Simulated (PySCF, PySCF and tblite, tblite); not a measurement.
**C₃H₇BClN: a path driven as rotation about a bond, and NMR exchange**

How fast is rotation about a bond in C₃H₇BClN (`C=CB(Cl)NC`), and when do the exchanging lines merge?

Computed with tblite 0.8.0 (tight binding) and PySCF 2.14.0 (DFT, with response routines of our own); each step states its level. Atoms count from 0 throughout.

### Step 1. The starting structure

13 atoms, charge 0, multiplicity 1; geometry from: force field or distance geometry start.

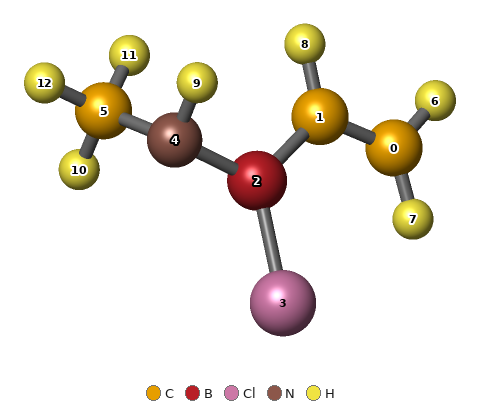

The starting geometry (carbon amber, boron red, chlorine pink, nitrogen brown, hydrogen yellow), atoms numbered.

### Step 2. GFN2-xTB relaxation, start minimum

Job settings and geometry (Å):

```
{"job": {"xc": "GFN2-xTB", "basis": "xTB", "kind": "relax"}, "charge": 0, "multiplicity": 1}
C      2.326000     0.701100     0.211100
C      1.011000     0.434200     0.323100
B      0.331100    -0.764400    -0.430900
Cl     1.305600    -1.923200    -1.480900
N     -1.173000    -1.035400    -0.233000
C     -1.974900     0.028000    -0.854700
H      2.746800     1.538300     0.758500
H      2.974700     0.121400    -0.423400
H      0.411300     1.045000     0.985000
H     -1.368300    -1.040200     0.792100
H     -1.769100     0.090600    -1.945600
H     -1.773000     1.009200    -0.370000
H     -3.052600    -0.204100    -0.712000
```

On the command line:

```bash
$ OMP_NUM_THREADS=1 python ens_run.py task.json out
```

One launch serves the whole session.

Log:

```text
step      E/eV     max force
  0    -508.12970    1.917
  1    -508.26732    1.582
  2    -508.37836    0.985
  3    -508.40944    0.567
  4    -508.42597    0.320
  5    -508.43292    0.250
  6    -508.43928    0.187
  7    -508.44232    0.173
  8    -508.44545    0.164
  9    -508.44808    0.164
 10    -508.45102    0.194
 11    -508.45411    0.193
 12    -508.45722    0.142
 13    -508.45954    0.123
 14    -508.46135    0.103
 15    -508.46355    0.149
 16    -508.46676    0.184
 17    -508.47093    0.214
 18    -508.47581    0.206
 19    -508.48219    0.272
 20    -508.49235    0.415
 21    -508.50944    0.530
 22    -508.53468    0.583
 23    -508.57096    0.687
 24    -508.61096    0.717
 25    -508.63130    1.409
 26    -508.70840    1.205
 27    -508.81050    0.867
 28    -508.93579    0.703
 29    -509.00938    0.671
 30    -509.06764    0.607
 31    -509.10808    0.779
 32    -509.07421    1.328
 33    -509.16945    0.485
 34    -509.18875    0.441
 35    -509.22185    0.403
 36    -509.24117    0.487
 37    -509.27009    0.483
 38    -509.29900    0.601
 39    -509.33370    0.615
 40    -509.35880    0.593
 41    -509.38880    0.576
 42    -509.41119    0.470
 43    -509.43225    0.284
 44    -509.43863    0.243
 45    -509.44696    0.225
 46    -509.45195    0.187
 47    -509.45503    0.108
 48    -509.45668    0.088
 49    -509.45779    0.092
 50    -509.45883    0.106
 51    -509.45984    0.082
 52    -509.46087    0.080
 53    -509.46188    0.083
 54    -509.46277    0.084
 55    -509.46374    0.076
 56    -509.46475    0.078
 57    -509.46562    0.072
 58    -509.46619    0.055
 59    -509.46654    0.060
 60    -509.46686    0.051
 61    -509.46727    0.052
 62    -509.46778    0.059
 63    -509.46834    0.061
 64    -509.46888    0.054
 65    -509.46930    0.050
 66    -509.46958    0.042
 67    -509.46973    0.033
 68    -509.46983    0.022
 69    -509.46989    0.018
 70    -509.46995    0.020
 71    -509.46999    0.018
 72    -509.47003    0.017
 73    -509.47006    0.017
 74    -509.47011    0.019
 75    -509.47018    0.028
 76    -509.47027    0.028
 77    -509.47036    0.027
 78    -509.47044    0.024
 79    -509.47052    0.022
 80    -509.47060    0.030
 81    -509.47070    0.026
 82    -509.47080    0.030
 83    -509.47089    0.027
 84    -509.47097    0.031
 85    -509.47108    0.039
 86    -509.47123    0.032
 87    -509.47141    0.032
 88    -509.47156    0.027
 89    -509.47169    0.036
 90    -509.47181    0.038
 91    -509.47192    0.026
 92    -509.47201    0.022
 93    -509.47206    0.018
 94    -509.47210    0.018
 95    -509.47212    0.016
 96    -509.47215    0.012
 97    -509.47216    0.009
 98    -509.47217    0.006
 99    -509.47218    0.006
100    -509.47218    0.005
101    -509.47218    0.005
102    -509.47219    0.005
103    -509.47219    0.007
104    -509.47220    0.008
105    -509.47221    0.008
106    -509.47222    0.008
107    -509.47223    0.010
108    -509.47224    0.012
109    -509.47228    0.016
110    -509.47233    0.018
111    -509.47241    0.021
112    -509.47246    0.019
113    -509.47249    0.012
114    -509.47250    0.006
115    -509.47250    0.004
116    -509.47250    0.002
```

Gain 1.343 eV; displacement 0.96 Å root mean square.

### Step 3. Relaxed scan, rotation

Job settings and geometry (Å):

```
{"job": {"xc": "GFN2-xTB", "basis": "xTB", "coordinate": [["t", [3, 2, 1, 0], 0.25], ["t", [3, 2, 1, 8], 0.25], ["t", [4, 2, 1, 0], 0.25], ["t", [4, 2, 1, 8], 0.25]], "kind": "drive"}, "charge": 0, "multiplicity": 1}
C      2.624163     0.379200     0.408106
C      1.310436     0.360833     0.608013
B      0.249063    -0.048703    -0.459920
Cl     0.750396    -0.532133    -2.056053
N     -1.105183    -0.035919    -0.158828
C     -2.223487    -0.379630    -1.009336
H      3.327947     0.668460     1.172862
H      3.047100     0.100458    -0.543970
H      0.945002     0.652191     1.588091
H     -1.396690     0.244010     0.766529
H     -1.849923    -0.672254    -1.987969
H     -2.894149     0.475248    -1.126080
H     -2.789063    -1.211277    -0.582055
```

Log:

```text
point  coordinate     E/eV
  0    -75.100     -509.46207
  1    -60.200     -509.44149
  2    -45.300     -509.40784
  3    -30.200     -509.38054
  4    -15.100     -509.35905
  5      0.100     -509.36036
  6     15.200     -509.37115
  7     30.300     -509.39635
  8     45.200     -509.41979
  9     60.200     -509.43942
 10     75.100     -509.44198
 11     90.100     -509.44431
```

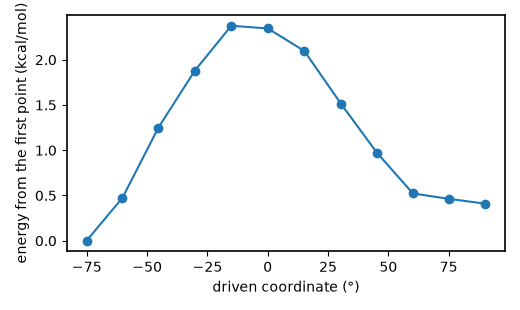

Energy along the scan.

### Step 4. Nudged elastic band, leg 1

The job, as its differences from that of step 3:

```diff
@@ -1,2 +1,2 @@
-{"job": {"xc": "GFN2-xTB", "basis": "xTB", "coordinate": [["t", [3, 2, 1, 0], 0.25], ["t", [3, 2, 1, 8], 0.25], ["t", [4, 2, 1, 0], 0.25], ["t", [4, 2, 1, 8], 0.25]], "kind": "drive"}, "charge": 0, "multiplicity": 1}
+{"job": {"xc": "GFN2-xTB", "basis": "xTB", "kind": "neb"}, "charge": 0, "multiplicity": 1}
 C      2.624163     0.379200     0.408106
```

Log:

```text
image   E - E0 / eV
  0       0.0000
  1       0.0414
  2       0.1054
  3       0.1067
  4       0.0568
  5       0.0298
  6       0.0263
```

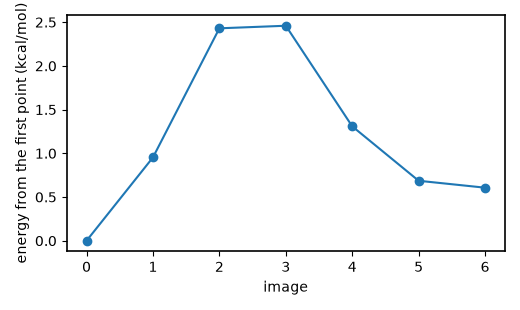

Energy along the band.

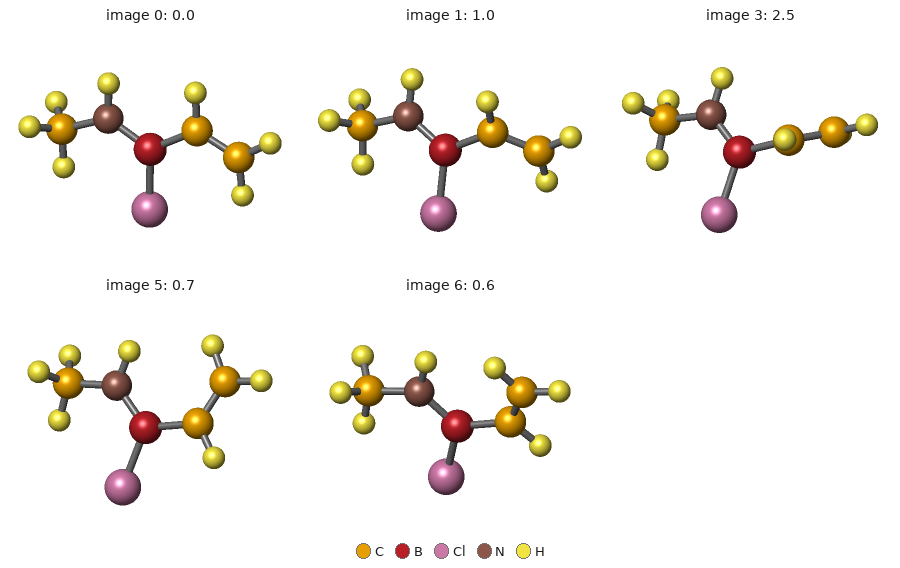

Images along the band, with energies in kcal/mol.

### Step 5. Saddle search, leg 1

Job settings and geometry (Å):

```
{"job": {"xc": "GFN2-xTB", "basis": "xTB", "kind": "saddle"}, "charge": 0, "multiplicity": 1}
C      2.295629     0.848589     0.712030
C      1.472330    -0.179697     0.856340
B      0.281865    -0.549637    -0.099878
Cl     0.511915    -1.808272    -1.286882
N     -0.950711     0.073253    -0.014488
C     -2.139458    -0.173465    -0.804540
H      3.111859     1.038895     1.391092
H      2.195781     1.542510    -0.106884
H      1.651377    -0.851109     1.690307
H     -1.097198     0.778163     0.693306
H     -1.892290    -0.854893    -1.615186
H     -2.517625     0.760471    -1.224266
H     -2.923474    -0.624809    -0.190951
```

Log:

```text
step      E/eV     max force
  0    -509.36585   0.0509
  1    -509.36396   0.0399
  2    -509.36050   0.1510
  3    -509.36315   0.0172
  4    -509.36179   0.0418
  5    -509.36268   0.0092
  6    -509.36200   0.0090
  7    -509.36139   0.0260
  8    -509.36172   0.0051
  9    -509.36143   0.0092
 10    -509.36128   0.0100
 11    -509.36126   0.0014
lowest wavenumbers (cm-1): -78.4 128.4 138.1 174.1 201.7 249.6
```

Point group C1; 1 imaginary mode, 78i cm⁻¹, carried by C0, H7, H8, C1. Steps downhill from it reached both ends.

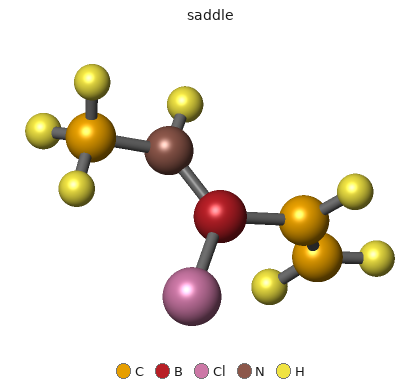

The saddle point.

### Step 6. Shieldings, start: CAM-B3LYP/pcSseg-1 in acetone

Job settings and geometry (Å):

```
{"job": {"kind": "nmr", "xc": "CAM-B3LYP", "basis": "pcSseg-1", "solvent": "acetone", "pop": false}, "charge": 0, "multiplicity": 1}
C      2.624163     0.379200     0.408106
C      1.310436     0.360833     0.608013
B      0.249063    -0.048703    -0.459920
Cl     0.750396    -0.532133    -2.056053
N     -1.105183    -0.035919    -0.158828
C     -2.223487    -0.379630    -1.009336
H      3.327947     0.668460     1.172862
H      3.047100     0.100458    -0.543970
H      0.945002     0.652191     1.588091
H     -1.396690     0.244010     0.766529
H     -1.849923    -0.672254    -1.987969
H     -2.894149     0.475248    -1.126080
H     -2.789063    -1.211277    -0.582055
```

Log:

```text
coarse grid: 11376 points
cycle   1  E = -658.2039397489  dE =  7.655e-01  |g| = 3.464e-01  |ddm| = 3.027e+00
cycle   2  E = -658.2217767994  dE = -1.784e-02  |g| = 2.743e-01  |ddm| = 4.817e-01
cycle   3  E = -658.2366921660  dE = -1.492e-02  |g| = 5.286e-02  |ddm| = 1.897e-01
cycle   4  E = -658.2371805270  dE = -4.884e-04  |g| = 2.695e-02  |ddm| = 4.923e-02
cycle   5  E = -658.2373312047  dE = -1.507e-04  |g| = 2.957e-03  |ddm| = 1.913e-02
cycle   6  E = -658.2373336796  dE = -2.475e-06  |g| = 9.711e-04  |ddm| = 3.980e-03
final grid: 105176 points
cycle   7  E = -658.2756647558  dE = -2.577e-05  |g| = 4.272e-03  |ddm| = 1.379e-02
cycle   8  E = -658.2756658123  dE = -1.056e-06  |g| = 3.877e-03  |ddm| = 5.278e-03
cycle   9  E = -658.2756691886  dE = -3.376e-06  |g| = 4.326e-04  |ddm| = 2.532e-03
cycle  10  E = -658.2756692239  dE = -3.535e-08  |g| = 1.660e-04  |ddm| = 3.336e-04
cycle  11  E = -658.2756692302  dE = -6.311e-09  |g| = 1.545e-05  |ddm| = 1.274e-04
cycle  12  E = -658.2756692303  dE = -1.024e-10  |g| = 5.819e-06  |ddm| = 2.703e-05
converged SCF energy = -658.2756692303

GIAO shielding tensors (ppm)
atom      isotropic    diamagn.    paramagn.     s11        s22        s33       span
  0 C       37.992     253.329    -215.338    -92.841     38.934    167.882    260.723
  1 C       38.718     258.636    -219.918    -84.394     33.551    166.998    251.392
  2 B       65.187     194.253    -129.066     32.375     70.541     92.645     60.270
  3 Cl     924.537    1151.049    -226.511    730.748    946.152   1096.711    365.962
  4 N      147.561     322.807    -175.246     50.289    186.668    205.726    155.436
  5 C      153.170     241.114     -87.944    130.569    145.564    183.377     52.808
  6 H       25.316      28.863      -3.547     22.739     24.648     28.561      5.822
  7 H       25.268      31.593      -6.326     21.664     23.678     30.461      8.797
  8 H       25.334      32.895      -7.561     23.007     24.150     28.845      5.838
  9 H       27.180      33.745      -6.565     19.723     27.968     33.849     14.126
 10 H       28.004      28.793      -0.789     22.465     30.188     31.358      8.892
 11 H       28.805      26.918       1.887     24.049     26.520     35.847     11.797
 12 H       28.807      27.105       1.702     24.049     26.523     35.848     11.799
```

Run time: 17 s. Hardware: 1 thread of Arm Neoverse V1, shared host; peak memory 0.77 GiB.

In short: HOMO -8.64 eV, LUMO 0.40 eV; dipole 3.36 D.

(Part 1 of 2 ends here.)
